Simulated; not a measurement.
# Band gap in an electric field: 1T-HgF₂ bilayer, AA

Runs of 1T-HgF₂ bilayer, AA, by PBEsol; each point is a run of its own. Spin–orbit coupling is left out.

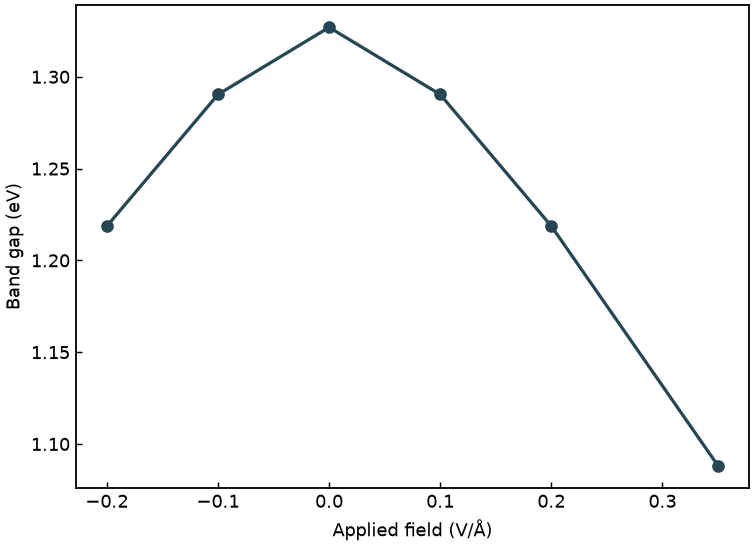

Without a field the gap is 1.33 eV; at 0.35 V/Å it is 1.09 eV.

| Applied field (V/Å) | Band gap (eV) |
| --- | --- |
| −0.2 | 1.22 |
| −0.1 | 1.29 |
| 0 | 1.33 |
| 0.1 | 1.29 |
| 0.2 | 1.22 |
| 0.35 | 1.09 |

Unless a measurement is named, the values are calculated.

Wall times in the study that this comes from, which may hold more runs than are used here (PBEsol-D3(BJ), HgF2, 6 atoms, k-mesh 18×18×1, cutoff 420 eV), all on 4 threads of Intel Xeon Platinum 8488C (Sapphire Rapids), shared host:

| run | runs | wall time |
| --- | --- | --- |
| SCF, bands and DOS | 2 | 18 to 19 s each |
| SCF and bands | 4 | 11 to 12 s each |
